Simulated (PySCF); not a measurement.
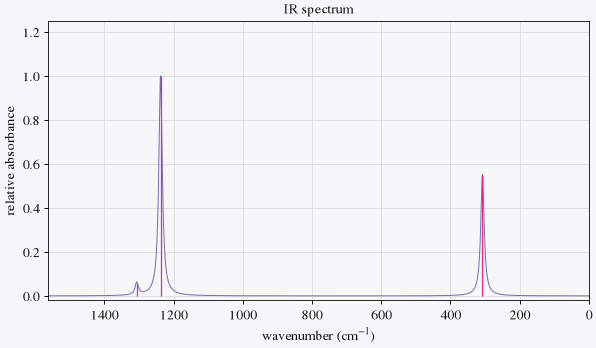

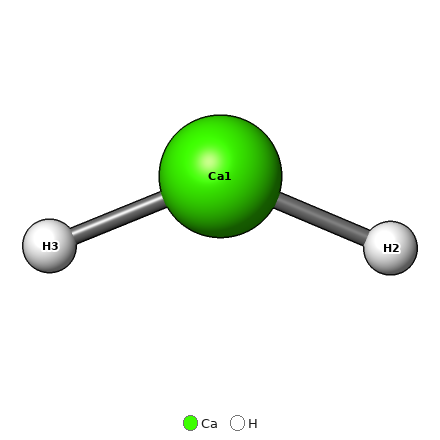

Infrared spectrum of CaH₂, singlet (point group C2v). Unscaled harmonic wavenumbers and double-harmonic intensities, BP86/def2-TZVP in PySCF 2.14.0, isolated molecule. The structure is the lowest of the points that a search from linear and bent starts found. Lorentzian lines of 12 cm⁻¹ full width. Close modes add up in the curve.

> List the modes.

```
  cm⁻¹  km/mol  symmetry
 307.5   455.2        a1
1237.8   825.1        b2
1306.4    46.3        a1
```

One of the runs behind this, made with PySCF (3 atoms in its input), took 11 s on 2 threads of Intel Xeon Platinum 8259CL (Skylake/Cascade Lake). The host was shared, so the time is rough.
